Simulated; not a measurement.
# CuPdC₄N₄: what the fields show

```cif
data_structure
_symmetry_space_group_name_H-M 'P 1'
_symmetry_Int_Tables_number 1
_cell_length_a 5.9679
_cell_length_b 5.9679
_cell_length_c 5.9679
_cell_angle_alpha 90.000
_cell_angle_beta 90.000
_cell_angle_gamma 90.000
_cell_volume 212.56
loop_
_atom_site_label
_atom_site_type_symbol
_atom_site_fract_x
_atom_site_fract_y
_atom_site_fract_z
_atom_site_occupancy
Cu1 Cu 0.00000 0.00000 0.00000 1
Pd1 Pd 0.50000 0.50000 0.50000 1
C1 C 0.18752 0.18752 0.18752 1
C2 C 0.18752 0.81248 0.81248 1
C3 C 0.81248 0.18752 0.81248 1
C4 C 0.81248 0.81248 0.18752 1
N1 N 0.30110 0.30110 0.30110 1
N2 N 0.30110 0.69890 0.69890 1
N3 N 0.69890 0.30110 0.69890 1
N4 N 0.69890 0.69890 0.30110 1
```

Space group P-43m; a structure generated by program, which may or may not match a known phase; spin-polarised.

Theory: DFT PBE, scalar-relativistic, plane waves, PAW.

In a PAW calculation such maps are meaningful between the atoms, not at the nuclei.

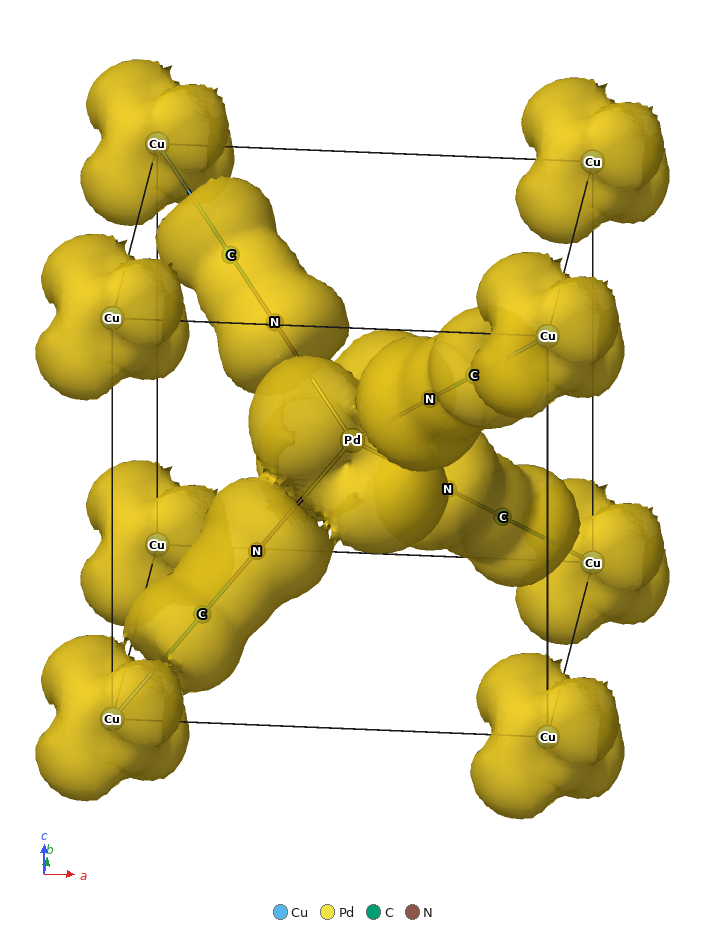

Figure 1. Isosurface of the magnetisation density (up minus down) at +0.01 e/Å³ (yellow), seen at an oblique angle. Sticks mark near contacts.

Describe the spin distribution.

The largest spin moments sit on Cu: +0.4 μB; Pd: +1.2 μB in one cell of 10 atoms, with smaller moments on other sites: N (up to +0.07 μB): parallel main moments (a ferromagnetic arrangement) in this solution. The cell of the calculation (10 atoms) carries 3.0 μB of net spin moment.

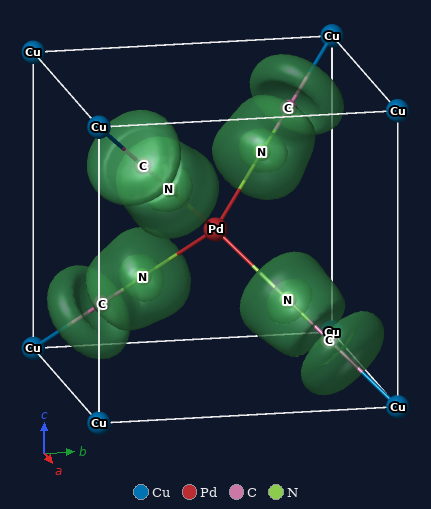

Figure 2. Isosurface of the electron localisation function at 0.7 (green), seen slightly off an axis. Core shells and regions of very low density are left out. Sticks mark near contacts.

Describe the localisation domains.

The ELF exceeds this value in four lobes of the valence shell of C pointing towards Cu (polar bonds) and four regions wrapped around N (the valence shell of each), counted in one cell of 10 atoms. Regions shared between cells count once. Along the contacts the grid gives the following. C–N (1.17 Å): the ELF peaks at about 0.85 between the atoms (inside overlapping PAW spheres, so only a guide); a short, multiple covalent bond. Cu–C (1.94 Å): the ELF peaks at about 0.95 in the valence shell of C, 0.6 Å from its nucleus, and is about 0.30 at the midpoint.

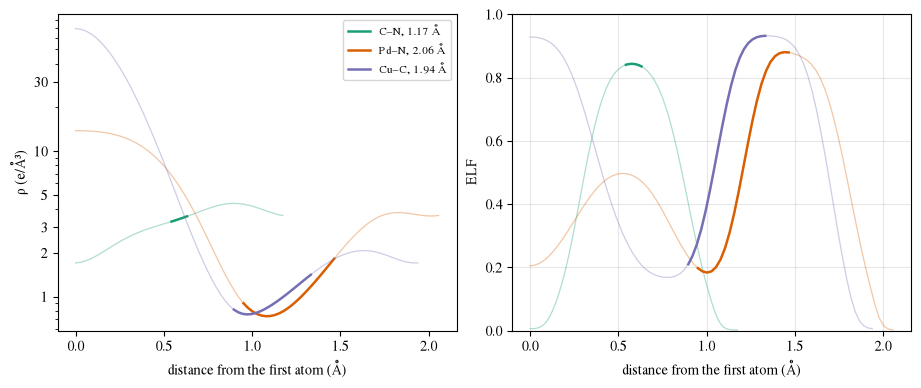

Figure 3. Valence pseudo-density and electron localisation function along straight lines between neighbouring atoms. Thin, pale parts lie inside the atomic spheres.

Compare the contacts.

C–N (1.17 Å): ρ at the midpoint is about 3.4 e/Å³; the ELF peaks at about 0.85 between the atoms (inside overlapping PAW spheres, so only a guide); a short, multiple covalent bond.
Pd–N (2.06 Å): ρ at the midpoint is about 0.76 e/Å³; the ELF peaks at about 0.90 in the valence shell of N, 0.6 Å from its nucleus, and drops to about 0.20 between the two atoms.
Cu–C (1.94 Å): ρ is about 0.75 e/Å³ halfway; the ELF peaks at about 0.95 in the valence shell of C, 0.6 Å from its nucleus, and is about 0.30 at the midpoint.

Time and hardware: the PBE cell relaxation behind this (10 atoms in its input) took 2.3 min on one thread of AMD EPYC 9R45 (Zen 5), with a peak memory of 0.72 GiB. The command was `dft run input.yaml --threads 1 --pin off --max-ram 2560MiB --backend cpu --events-out ev --progress --plain --runs-dir out`. The host was shared, and the program was a development build.
